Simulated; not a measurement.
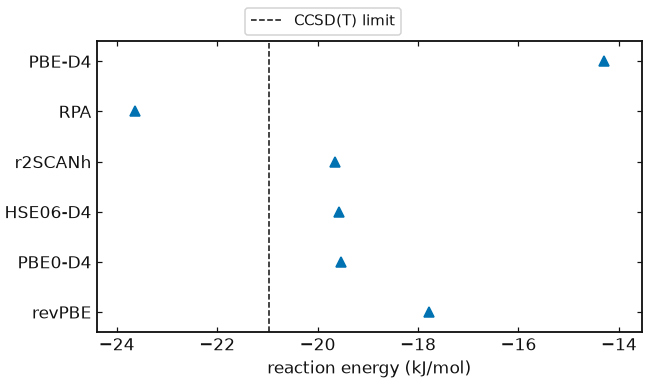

Electronic reaction energy of C₂H₇InO (CC[O][InH2]) + CH₅AlOS (C[S][AlH][OH]) → CH₆AlInOS (C[S][AlH][O][InH2]) + C₂H₆O (CCO) (SMILES in brackets) at several levels (functionals in def2-TZVPP unless a basis is named), isolated molecules at PBE0-D4 triple-zeta geometries, minima by their frequencies, no zero-point or thermal terms. The line is frozen-core CCSD(T) at the basis limit (MP2 extrapolated from triple and quadruple zeta, plus CCSD(T) less MP2 in a smaller set). RPA holds a correlation term that converges slowly with the basis, so part of the distance to the limit is basis error. No dispersion term is added to r2SCANh and revPBE. Core potentials past Kr.

Question: What do zero-point energy and temperature add?

Answer: Zero-point change 2.1 kJ/mol; at 298.15 K and 1 bar the CCSD(T) limit plus thermal terms gives an enthalpy of reaction of −17.5 and a free energy of −23.6 kJ/mol (harmonic PBE0-D4 modes, ideal gas).

Question: What range do the values span, the line included?

Answer: From −23.6 kJ/mol (RPA) to −14.3 kJ/mol (PBE-D4).

Caveats: outer-core shells are correlated without core-valence functions, which makes the correlated values less sure; spin-orbit coupling is left out, and with In it can shift these values; one conformer of each flexible molecule.
